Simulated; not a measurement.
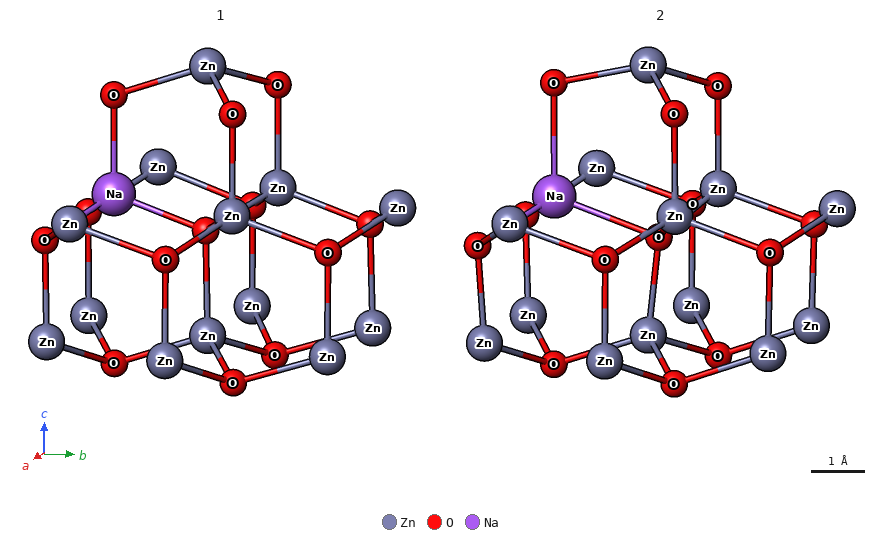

Two geometries of a defect cell of composition Zn$_{47}$O$_{47}$Na, drawn at one scale. One is the start of a relaxation, the other its converged end. A ball-and-stick model of the atoms within 4.2 Å of the atom that moves most (axes of the cell of the calculation (origin shifted)), seen slightly off an axis.

The calculation used an electronic-structure code, DFT, PBEsol, PAW, plane waves. Settings: plane-wave cutoff 420 eV; k-point mesh 1 × 1 × 1; mesh shifted by (0.25, 0.25, 0.25); collinear spin; atoms relaxed in a fixed cell; force threshold 0.03 eV/Å; at most 80 steps.

### Which geometry has the lower energy?

Structure 2 is the relaxed one. Over 4 geometry steps the energy falls by 2.219 eV per cell of the calculation. Largest force component: 3.1 eV/Å at the start, 0.013 eV/Å at the end. The largest move is that of an O atom, 0.28 Å roughly along [0 2 −1]. By element the largest moves are O 0.28 Å, Zn 0.10 Å, Na 0.05 Å. The cell doesn't change. Near-neighbour distances that change, for instance: Na–O 1.926 → 2.200 Å, Na–O 1.922 → 2.180 Å, Na–O 1.982 → 2.173 Å, O–Zn 2.034 → 1.918 Å. Among the angles between lasting bonds that change: Zn–O–Zn 106.4° → 114.2°, O–Zn–O 107.6° → 115.4°, Zn–O–Na 109.9° → 102.4°.

Time and hardware: the PBEsol relaxation behind this (95 atoms in its input) took 6.6 s of wall time on one NVIDIA GB200 GPU, with 8 threads of Arm Neoverse V2. The command was `dft run in.yaml --threads 8 --pin off --max-ram 118750MiB --runs-dir r --events-out ev --progress --plain --backend cuda --devices 0, --max-vram 170GiB`. The host was shared with other jobs. The program was a development build.
